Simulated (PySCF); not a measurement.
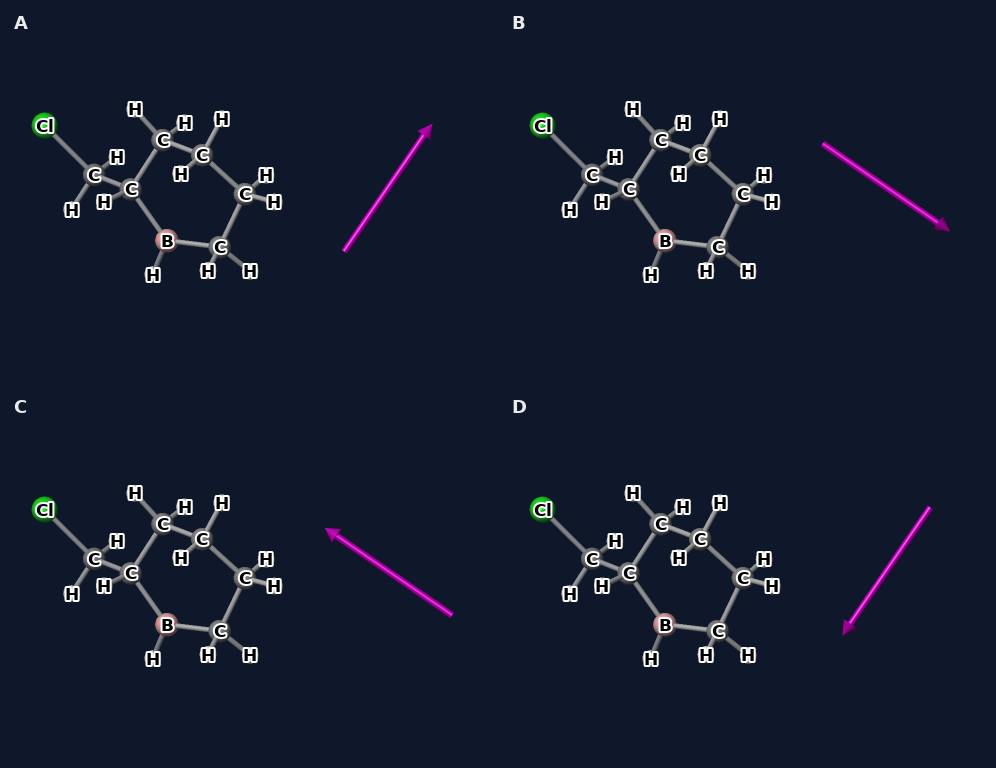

The same molecule four times, each with an arrow. Computed geometry: GFN2-xTB optimisation. No frequency run is at hand to confirm it as a minimum. Level of theory: PBE0/pcSseg-1, gas phase (PySCF 2.14.0).

**Which arrow points along the dipole moment, from the negative to the positive end?**

B. The dipole moment is 2.34 D.

The geometry is semi-empirical. Around B such bond lengths and angles can be off by a tenth of an ångström or more and by several degrees, and values that hang on the shape move with them.

Cost: the PBE0/pcSseg-1 NMR shielding run behind this (20 atoms in its input) took 88 s of wall time on one thread of Arm Neoverse N1, with a peak memory of 0.9 GiB. The host was shared with other jobs.
